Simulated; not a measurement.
# YAu: one candidate structure

Where does YAu go from the start given, CuAu (L1_0) type (P4/mmm, No. 123)?

Program: an electronic-structure code. Level of theory: DFT PBE, scalar-relativistic, plane waves, PAW. These are calculated values, not measurements.

1 further run of the same task is left out (it didn't finish).

## Step 1: The system as given

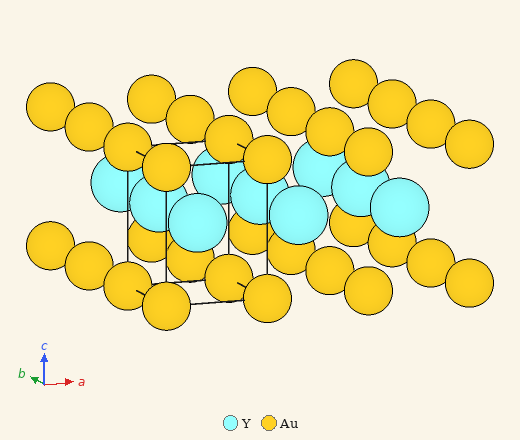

The starting structure, seen slightly off an axis (yttrium teal, gold amber). 3×3×1 cells are drawn. Atoms on the faces are drawn again on the opposite ones.

Structure file:

```
Y Au
1.0
     3.33719    0.00000    0.00000
     0.00000    3.33719    0.00000
     0.00000    0.00000    4.37410
Y Au
1 1
Direct
  0.50000 0.50000 0.50000
  0.00000 0.00000 0.00000
```

## Step 2: Probe: one point at the start

The input, input.yaml:

```yaml
crystal:
  lattice:
    - [3.3371879462, 0.0, 0.0]
    - [0.0, 3.3371879462, 0.0]
    - [0.0, 0.0, 4.3740999153]
  atoms:
    - { symbol: "Y", position: [0.5, 0.5, 0.5] }
    - { symbol: Au, position: [0.0, 0.0, 0.0] }
basis:
  ecutwfc: 420
kpoints:
  mp_grid: { grid: [6, 6, 4] }
hamiltonian:
  xc: pbe
scf:
  occupations: { method: gaussian, width: 0.1 }
  lower_state_search: "off"
output:
  forces: true
  stress: true
  eigenvalues: true
```

Launch:

```console
$ dft run input.yaml --threads 1 --pin off --max-ram 2560MiB --backend cpu --events-out ev --progress --plain --runs-dir out
```

The log of the run (excerpt; [...] marks lines left out):

```text
Warning: RAYON_NUM_THREADS=1 ignored (pool sized by the plan → 1); use --threads N
[...]
Pseudopotentials: kind: paw
Pseudopotential: Y, paw, valence charge 11, recommended cutoff 420 eV (normal), Y.paw
Pseudopotential: Au, paw, valence charge 19, recommended cutoff 420 eV (normal), Au.paw
Functional definition: PBE
[...]
Crystal: 2 atoms, lattice volume = 48.714 Å³
Basis set: ecut = 420 eV, 959 PW (Γ), exchange–correlation on 48×48×60 points (8 copies of the dense FFT grid, shifted against one another)
Bands: 19, of which v1, the nominal top of the filled ones, is band 15 counted from 1 (14 counted from 0)
Symmetry: 16 space group operations
Space group: P4/mmm (ITA 123), of the structure as read, at distance tolerance 3.7e-5 Å
[...]
SCF converged after 6 iterations
Free energy (F): -16999.435495 eV
[...]
E sigma→0 (E₀):  -16999.431730 eV
Entropy (-TS):   -0.007530 eV (-3.765 meV/atom)
Fermi energy:    13.576001 eV
[...]
--- Forces (eV/Å), atoms counted from 1 ---
  atom   1  Y      0.00000000    -0.00000000     0.00000000
  atom   2  Au    -0.00000000     0.00000000     0.00000000
[...]
--- Stress (GPa, compression-positive) ---
       -1.579898       0.000000       0.000000
        0.000000      -1.579898       0.000000
        0.000000       0.000000      -9.652726
  P = ⅓ Tr σ = -4.2708 GPa (-42.708 kbar)
--- Band table (eV; the first three rows and the last of 30) ---
  k-point 0: bands = ["-92.0641", "-43.4894", "-43.4463", "-43.4463", "-29.4316", "-9.3735", "-9.1515", "-9.1515", "6.6177", "8.5228", "8.5414", "9.6363", "9.6363", "10.1329", "13.7867", "14.3353", "15.9944", "17.9320", "17.9320"]
[...]
```

Run time: 1.4 s. Hardware: 1 thread of Arm Neoverse V2, shared host; peak memory 0.3 GiB.

The probe gives pressure -4.3 GPa, largest force 0.00 eV/Å, gap on this mesh none (metal). With stress or forces this large, a rough relaxation on a coarse mesh goes ahead of the careful one.

## Step 3: Coarse relaxation

Changes to input.yaml since step 2:

```diff
@@ -21 +21,6 @@
   eigenvalues: true
+relax:
+  adjacent_minimum: "off"
+  f_tol: 0.04
+  max_steps: 70
+  cell: { stress_tol: 0.4 }
```

Launch:

```console
$ dft run input.yaml --threads 1 --pin off --max-ram 2560MiB --backend cpu --events-out ev --progress --plain --runs-dir out
```

The log of the run:

```text
Warning: RAYON_NUM_THREADS=1 ignored (pool sized by the plan → 1); use --threads N
Engine: dft, aarch64-unknown-linux-gnu
[... 4 set-up lines as earlier in the session ...]
  parameter kappa = 0.804
  parameter beta = 0.06672455060314922
  exchange = pbe_x(kappa = kappa, mu = beta*pi^2/3)
  correlation = pbe_c(beta = beta)
Crystal: 2 atoms, lattice volume = 48.714 Å³
Basis set: ecut = 420 eV, 959 PW (Γ), exchange–correlation on 48×48×60 points (8 copies of the dense FFT grid, shifted against one another)
Bands: 19, of which v1, the nominal top of the filled ones, is band 15 counted from 1 (14 counted from 0)
[... 2 set-up lines as earlier in the session ...]
k-points: 30 of 144
Non-local potential: Y, projectors of the file, l = 0: 3, l = 1: 2, l = 2: 2, l = 3: 1
Non-local potential: Au, projectors of the file, l = 0: 3, l = 1: 2, l = 2: 2, l = 3: 1
PAW form: soft (Blöchl's): semilocal exchange-correlation on the pseudo side does not see the compensation charge
PAW one-centre angular grid: Y, 590 points (default); XC on 64 Gauss nodes
PAW one-centre angular grid: Au, 590 points (default); XC on 64 Gauss nodes
Initial density: superposition of atomic densities (neutral atoms: chi_scale 0, normalization atom), corrected by the library's trained network
Initial wavefunctions: pseudopotential atomic-orbital guess
Functional: x = pbe(κ = 0.804, μ = 0.2195149727645171), c = pbe(β = 0.06672455060314922)
SCF iter   1: F=—  HF=-16999.434392 eV  |F-HF|=—  |Δ(HF+E_count)|=         —  Δρ=2.57e-3  dr2=2.73e-3  ethr=1.77e-3  ⟨swp⟩=4.4  Hψ=2261  notcnv=0
preconditioner: auto → Kerker (q_TF=auto, 2.517 Å⁻¹)  [metal: Δε(μ)=0.020 eV  Ē_g=11.798 eV  σ=0.100 eV  W_gap=0.11  n_scr=14 (ndim 8)  ℏωp=23.8 eV  f_vac=0.000  D(μ)=1.50/eV (n_scr^D=6)]
SCF iter   2: F=—  HF=-16999.435573 eV  |F-HF|=—  |Δ(HF+E_count)|=   1.18e-3  Δρ=1.49e-3  dr2=1.04e-3  ethr=9.09e-6  ⟨swp⟩=2.1  Hψ=1025  notcnv=0
SCF iter   3: F=—  HF=-16999.435500 eV  |F-HF|=—  |Δ(HF+E_count)|=   7.23e-5  Δρ=3.64e-4  dr2=7.44e-5  ethr=3.46e-6  ⟨swp⟩=2.5  Hψ=856  notcnv=0
SCF iter   4: F=—  HF=-16999.435494 eV  |F-HF|=—  |Δ(HF+E_count)|=   5.77e-6  Δρ=1.30e-4  dr2=1.09e-5  ethr=2.48e-7  ⟨swp⟩=2.2  Hψ=808  notcnv=0
SCF iter   5: F=—  HF=-16999.435495 eV  |F-HF|=—  |Δ(HF+E_count)|=   3.25e-7  Δρ=2.69e-5  dr2=5.60e-7  ethr=3.63e-8  ⟨swp⟩=2.3  Hψ=810  notcnv=0
SCF iter   6: F=-16999.435495 eV  HF=-16999.435495 eV  |F-HF|=7.85e-9  |Δ(HF+E_count)|=   2.04e-8  Δρ=6.42e-6  dr2=3.33e-8  ethr=3.33e-10  ⟨swp⟩=5.0  Hψ=2137  notcnv=0
SCF 1 converged in 6 iterations: F = -16999.435495 eV  dr2 = 3.33e-8
relax step   1: F+E_penalty+E_count = -16999.43549484 eV  Δ(F+E_penalty+E_count) = +0.000e0 eV  max|allowed force component| = 9.861e-32 eV/Å  Δτ_max = 0.0000 Å  P = -4.271 GPa  Ω = 48.714 Å³  (6 SCF iters, dr2 threshold 1.00e-7 eV, accepted)
Crystal: 2 atoms, lattice volume = 46.056 Å³
Basis set: ecut = 420 eV, 901 PW (Γ), exchange–correlation on 48×48×60 points (8 copies of the dense FFT grid, shifted against one another)
Initial density: handed on by an earlier stage of this run
Initial wavefunctions: those handed on with the density
iter 1 solved again at ethr=3.61e-4 eV; its pass at ethr=3.10e-3 eV (dr2=1.08e-1 eV) is discarded
SCF iter   1: F=—  HF=-16999.557758 eV  |F-HF|=—  |Δ(HF+E_count)|=         —  Δρ=1.08e-2  dr2=1.07e-1  ethr=3.61e-4  ⟨swp⟩=1.0  Hψ=3156  notcnv=0
preconditioner: auto → Kerker (q_TF=auto, 2.540 Å⁻¹)  [metal: Δε(μ)=0.044 eV  Ē_g=11.892 eV  σ=0.100 eV  W_gap=0.24  n_scr=14 (ndim 8)  ℏωp=24.5 eV  f_vac=0.000  D(μ)=1.90/eV (n_scr^D=18)]
SCF iter   2: F=—  HF=-16999.535675 eV  |F-HF|=—  |Δ(HF+E_count)|=   2.21e-2  Δρ=3.75e-3  dr2=1.05e-2  ethr=3.56e-4  ⟨swp⟩=2.2  Hψ=756  notcnv=0
SCF iter   3: F=—  HF=-16999.533395 eV  |F-HF|=—  |Δ(HF+E_count)|=   2.28e-3  Δρ=1.69e-3  dr2=1.29e-3  ethr=3.48e-5  ⟨swp⟩=1.6  Hψ=754  notcnv=0
SCF iter   4: F=—  HF=-16999.533080 eV  |F-HF|=—  |Δ(HF+E_count)|=   3.15e-4  Δρ=2.26e-4  dr2=1.72e-5  ethr=4.29e-6  ⟨swp⟩=2.3  Hψ=1085  notcnv=0
SCF iter   5: F=—  HF=-16999.533093 eV  |F-HF|=—  |Δ(HF+E_count)|=   1.27e-5  Δρ=4.40e-5  dr2=1.09e-6  ethr=5.72e-8  ⟨swp⟩=2.3  Hψ=762  notcnv=0
SCF iter   6: F=-16999.533093 eV  HF=-16999.533093 eV  |F-HF|=6.04e-9  |Δ(HF+E_count)|=   4.37e-8  Δρ=1.02e-5  dr2=5.47e-8  ethr=6.67e-10  ⟨swp⟩=5.9  Hψ=2413  notcnv=0
SCF 2 converged in 6 iterations: F = -16999.533093 eV  dr2 = 5.47e-8
relax step   2: F+E_penalty+E_count = -16999.53309257 eV  Δ(F+E_penalty+E_count) = -9.760e-2 eV  max|allowed force component| = 9.802e-29 eV/Å  Δτ_max = 0.0000 Å  P = +0.385 GPa  Ω = 46.056 Å³  energy of the carried Pulay correction = +4.290e-4 eV  (6 SCF iters, dr2 threshold 2.00e-7 eV, accepted)
Crystal: 2 atoms, lattice volume = 46.157 Å³
Basis set: ecut = 420 eV, 921 PW (Γ), exchange–correlation on 48×48×60 points (8 copies of the dense FFT grid, shifted against one another)
iter 1 solved again at ethr=1.11e-4 eV; its pass at ethr=3.10e-3 eV (dr2=3.33e-2 eV) is discarded
SCF iter   1: F=—  HF=-16999.612697 eV  |F-HF|=—  |Δ(HF+E_count)|=         —  Δρ=6.72e-3  dr2=3.27e-2  ethr=1.11e-4  ⟨swp⟩=1.0  Hψ=3395  notcnv=0
preconditioner: auto → Kerker (q_TF=auto, 2.539 Å⁻¹)  [metal: Δε(μ)=0.224 eV  Ē_g=12.005 eV  σ=0.100 eV  W_gap=0.50  n_scr=14 (ndim 8)  ℏωp=24.4 eV  f_vac=0.000  D(μ)=1.96/eV (n_scr^D=18)]
SCF iter   2: F=—  HF=-16999.605926 eV  |F-HF|=—  |Δ(HF+E_count)|=   6.77e-3  Δρ=4.09e-3  dr2=1.37e-2  ethr=1.09e-4  ⟨swp⟩=1.0  Hψ=570  notcnv=0
preconditioner: auto → none  [insulator: Δε(μ)=0.207 eV  Ē_g=11.993 eV  σ=0.100 eV  W_gap=0.50  n_scr=14 (ndim 8)  ℏωp=24.4 eV  f_vac=0.000  D(μ)=1.96/eV (n_scr^D=18)  ε∞_Penn≈5.2]
SCF iter   3: F=—  HF=-16999.601048 eV  |F-HF|=—  |Δ(HF+E_count)|=   4.88e-3  Δρ=7.34e-4  dr2=2.72e-4  ethr=4.58e-5  ⟨swp⟩=2.1  Hψ=809  notcnv=0
SCF iter   4: F=—  HF=-16999.600971 eV  |F-HF|=—  |Δ(HF+E_count)|=   7.68e-5  Δρ=1.95e-4  dr2=1.34e-5  ethr=9.08e-7  ⟨swp⟩=2.1  Hψ=910  notcnv=0
SCF iter   5: F=—  HF=-16999.600925 eV  |F-HF|=—  |Δ(HF+E_count)|=   4.59e-5  Δρ=2.53e-5  dr2=2.01e-7  ethr=4.47e-8  ⟨swp⟩=2.3  Hψ=862  notcnv=0
SCF iter   6: F=-16999.600925 eV  HF=-16999.600925 eV  |F-HF|=1.59e-9  |Δ(HF+E_count)|=   1.45e-7  Δρ=4.00e-6  dr2=5.88e-9  ethr=6.67e-10  ⟨swp⟩=4.9  Hψ=2216  notcnv=0
SCF 3 converged in 6 iterations: F = -16999.600925 eV  dr2 = 5.88e-9
relax step   3: F+E_penalty+E_count = -16999.60092519 eV  Δ(F+E_penalty+E_count) = -6.783e-2 eV  max|allowed force component| = 5.423e-30 eV/Å  Δτ_max = 0.0000 Å  P = +1.153 GPa  Ω = 46.157 Å³  energy of the carried Pulay correction = +4.372e-4 eV  (6 SCF iters, dr2 threshold 2.00e-7 eV, accepted)
[... 12 lines left out ...]
relax step   4: F+E_penalty+E_count = -16999.68588532 eV  Δ(F+E_penalty+E_count) = -8.496e-2 eV  max|allowed force component| = 4.536e-30 eV/Å  Δτ_max = 0.0000 Å  P = +0.075 GPa  Ω = 46.883 Å³  energy of the carried Pulay correction = +3.486e-4 eV  (7 SCF iters, dr2 threshold 2.00e-7 eV, accepted)
[... 11 lines left out ...]
relax step   5: F+E_penalty+E_count = -16999.77516239 eV  Δ(F+E_penalty+E_count) = -8.928e-2 eV  max|allowed force component| = 4.142e-30 eV/Å  Δτ_max = 0.0000 Å  P = +0.042 GPa  Ω = 46.686 Å³  energy of the carried Pulay correction = +4.041e-4 eV  (6 SCF iters, dr2 threshold 2.00e-7 eV, accepted)
[... 11 lines left out ...]
relax step   6: F+E_penalty+E_count = -16999.77042355 eV  Δ(F+E_penalty+E_count) = +4.739e-3 eV  max|allowed force component| = 2.603e-29 eV/Å  Δτ_max = 0.0000 Å  P = +0.243 GPa  Ω = 46.511 Å³  energy of the carried Pulay correction = +4.424e-4 eV  (6 SCF iters, dr2 threshold 2.00e-7 eV, rejected (line search))
[... 13 lines left out ...]
relax step   7: F+E_penalty+E_count = -16999.77763286 eV  Δ(F+E_penalty+E_count) = -2.470e-3 eV  max|allowed force component| = 4.930e-31 eV/Å  Δτ_max = 0.0000 Å  P = -0.132 GPa  Ω = 46.747 Å³  energy of the carried Pulay correction = +3.993e-4 eV  (7 SCF iters, accepted)
Basis set: ecut = 420 eV, 907 PW (Γ), exchange–correlation on 50×50×48 points (8 copies of the dense FFT grid, shifted against one another)
Initial wavefunctions: pseudopotential atomic-orbital guess (no wavefunctions were taken with the density)
iter 1 solved again at ethr=1.46e-7 eV; its pass at ethr=3.10e-3 eV (dr2=4.38e-5 eV) is discarded
SCF iter   1: F=—  HF=-16999.773924 eV  |F-HF|=—  |Δ(HF+E_count)|=         —  Δρ=1.66e-3  dr2=3.88e-5  ethr=1.46e-7  ⟨swp⟩=3.0  Hψ=3794  notcnv=0
preconditioner: auto → Kerker (q_TF=auto, 2.534 Å⁻¹)  [metal: Δε(μ)=0.094 eV  Ē_g=11.983 eV  σ=0.100 eV  W_gap=0.49  n_scr=18 (ndim 8)  ℏωp=24.3 eV  f_vac=0.000  D(μ)=0.95/eV (n_scr^D=6)]
SCF iter   2: F=—  HF=-16999.777660 eV  |F-HF|=—  |Δ(HF+E_count)|=   3.74e-3  Δρ=8.44e-4  dr2=8.75e-6  ethr=1.29e-7  ⟨swp⟩=2.0  Hψ=746  notcnv=0
SCF iter   3: F=—  HF=-16999.778977 eV  |F-HF|=—  |Δ(HF+E_count)|=   1.32e-3  Δρ=9.47e-5  dr2=3.91e-7  ethr=2.92e-8  ⟨swp⟩=2.0  Hψ=733  notcnv=0
SCF iter   4: F=—  HF=-16999.778993 eV  |F-HF|=—  |Δ(HF+E_count)|=   1.51e-5  Δρ=6.33e-6  dr2=2.43e-8  ethr=1.30e-9  ⟨swp⟩=2.2  Hψ=962  notcnv=0
SCF iter   5: F=—  HF=-16999.778993 eV  |F-HF|=—  |Δ(HF+E_count)|=   7.75e-9  Δρ=2.65e-6  dr2=6.79e-9  ethr=8.10e-11  ⟨swp⟩=1.1  Hψ=575  notcnv=0
SCF iter   6: F=-16999.778993 eV  HF=-16999.778993 eV  |F-HF|=4.66e-10  |Δ(HF+E_count)|=  8.99e-10  Δρ=9.43e-7  dr2=8.55e-10  ethr=4.27e-12  ⟨swp⟩=2.9  Hψ=1983  notcnv=0
SCF 8 converged in 6 iterations: F = -16999.778993 eV  dr2 = 8.55e-10
relax step   8: F+E_penalty+E_count = -16999.77899260 eV  Δ(F+E_penalty+E_count) = -1.360e-3 eV  max|allowed force component| = 3.944e-31 eV/Å  Δτ_max = 0.0000 Å  P = -0.059 GPa  Ω = 46.747 Å³  stress off target by 9.87e-2 GPa  SCF on the basis re-selected at this cell (its energy is not comparable with the rows above)  (6 SCF iters)
basis re-selected at this cell: Δ(F+E_penalty+E_count) = -1.360e-3 eV, ΔP = +0.073 GPa vs the last step (what re-selecting the basis moved, of the pressure what is left beyond the Pulay correction that the steps carried, after the strain that the cell walked since its last selection, with what the two solves' SCF thresholds leave and, on support functions, any second-order correction that the steps lacked; it is no measure of the basis error at this ecutwfc). The dense FFT grid was sized anew with the basis: this SCF ran on 25×25×24 points, the steps before it on 24×24×30, so part of this shift can come from that change (see relax.cell in the input reference). This SCF's stress stands 9.87e-2 GPa from its target on what of the cell is left free (relax.cell.stress_tol is 4.00e-1 GPa) and its largest allowed force component is 3.94e-31 eV/Å (relax.f_tol is 4.00e-2 eV/Å): within both
SCF converged after 6 iterations
Free energy (F): -16999.778993 eV
Harris-Foulkes:  -16999.778993 eV  (|F-HF|=4.66e-10)
Internal energy: -16999.774213 eV  (E = F + TS)
E sigma→0 (E₀):  -16999.776603 eV
Entropy (-TS):   -0.004780 eV (-2.390 meV/atom)
Fermi energy:    14.471420 eV
--- Per-component energies (eV) ---
  E_band       = -402.941701
  E_kinetic    = 909.256371
  E_local      = -2843.600682  (includes V_loc(G=0)·N_el)
  E_nonlocal   = 120.514476
  E_hartree    = 1150.095450
  E_xc         = -402.719689
  E_vxc        = -476.067120  (∫ρ·V_xc dr)
  E_paw        = -12530.545435  (= ΣΔE_a)
  E_vpaw       = -413.238069  (= ΣTr[D̂ρ^β])
  E_aug_tail   = 0.001406  (compensation charges beyond the density's cutoff)
  E_ewald      = -3402.776109
  E_smearing   = -0.004780  (= −TS)
  E_closure    = -0.000000  (closes the sum)
  Σ components = -16999.778993   (vs F -16999.778993, Δ=0.00e0)
--- Forces (eV/Å), atoms counted from 1 ---
  atom   1  Y      0.00000000     0.00000000     0.00000000
  atom   2  Au     0.00000000     0.00000000     0.00000000
  max |Σ_I F_I| component: 7.89e-31 eV/Å
--- Stress (GPa, compression-positive) ---
       -0.098683       0.000000       0.000000
        0.000000      -0.098683       0.000000
        0.000000       0.000000       0.019443
  P = ⅓ Tr σ = -0.0593 GPa (-0.593 kbar)
--- Band table (eV; the first three rows and the last of 30) ---
  k-point 0: bands = ["-91.4976", "-42.9023", "-42.8955", "-42.8955", "-28.5794", "-8.4482", "-8.4482", "-8.4013", "7.1532", "9.0380", "9.0521", "10.1076", "10.2549", "10.2549", "15.2414", "15.5607", "18.7529", "18.8943", "18.8943"]
  k-point 1: bands = ["-91.4976", "-42.9075", "-42.8951", "-42.8951", "-28.5629", "-8.6168", "-8.4318", "-8.4318", "8.1410", "9.2749", "9.5583", "10.1050", "10.1050", "10.2020", "14.9914", "15.1668", "16.6393", "16.6393", "18.4800"]
  k-point 2: bands = ["-91.4975", "-42.9126", "-42.8948", "-42.8948", "-28.5463", "-8.8230", "-8.4153", "-8.4153", "9.2967", "9.5293", "9.9672", "9.9672", "10.3008", "11.4356", "11.9150", "14.7348", "15.6539", "15.6539", "18.2086"]
  k-point 29: bands = ["-91.4974", "-42.9117", "-42.8993", "-42.8993", "-28.5147", "-8.7511", "-8.6327", "-8.6327", "9.5961", "9.5961", "9.6905", "10.8270", "10.9424", "12.8272", "12.8272", "12.9928", "14.5187", "19.6067", "19.9011"]
--- Relaxed structure (7 steps of the walk, 6 accepted, 1 SCFs on fresh bases) ---
  F+E_penalty+E_count = -16999.77899260 eV   max|allowed force component| = 3.944e-31 eV/Å   (the final SCF, on the basis selected at the relaxed cell)
  cell:  # Å, volume = 46.7465 Å³
    - [3.6646812053211524, 1.2318822039240742e-33, 0.0]
    - [1.2318822039240742e-33, 3.6646812053211524, 0.0]
    - [0.0, 0.0, 3.480781804419736]
  atoms:
    - { symbol: Y, position: [0.5, 0.5, 0.5] }
    - { symbol: Au, position: [1.2276302616251601e-34, -1.3540143250565578e-35, 0.0] }
```

Run time: 13 s. Hardware: 1 thread of Arm Neoverse V2, shared host; peak memory 0.32 GiB.

Relaxation path:

| step | E - E(step 1) (eV/cell) | largest force component (eV/Å) | pressure (GPa) | volume (Å³) |
| --- | --- | --- | --- | --- |
| 1 | 0.0000 | 0.0000 | -4.27 | 48.71 |
| 2 | -0.0976 | 0.0000 | 0.38 | 46.06 |
| 3 | -0.1654 | 0.0000 | 1.15 | 46.16 |
| 4 | -0.2504 | 0.0000 | 0.08 | 46.88 |
| 5 | -0.3397 | 0.0000 | 0.04 | 46.69 |
| 6 | -0.3349 | 0.0000 | 0.24 | 46.51 |
| 7 | -0.3421 | 0.0000 | -0.13 | 46.75 |
| 8 | -0.3435 | 0.0000 | -0.06 | 46.75 |

Step 1 is the start. Step 8 repeats the geometry before it on a plane-wave basis chosen anew for that cell, so its energy need not be comparable with the rows above. Step 6 was tried and not accepted.

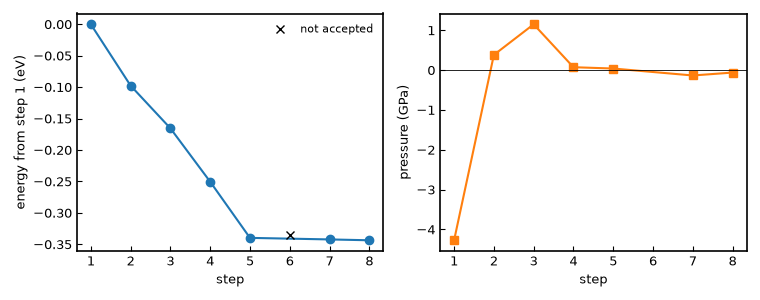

Energy and pressure along the relaxation.

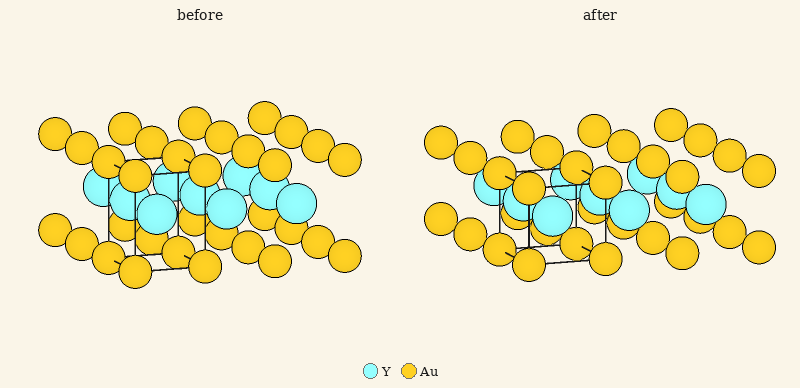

Before and after, at one scale.

|  | before | after | change |
| --- | --- | --- | --- |
| a (Å) | 3.337 | 3.665 | +9.8 % |
| b (Å) | 3.337 | 3.665 | +9.8 % |
| c (Å) | 4.374 | 3.481 | -20.4 % |
| volume (Å³/atom) | 24.36 | 23.37 | -4.0 % |
| shortest distance (Å) | 3.217 | 3.122 | -3.0 % |
| space group (0.01 Å) | P4/mmm | P4/mmm | same |

Forces and stress were held to the start's 16 operations: a distortion of lower symmetry was not tested.

(Continued in part 2 of 3.)
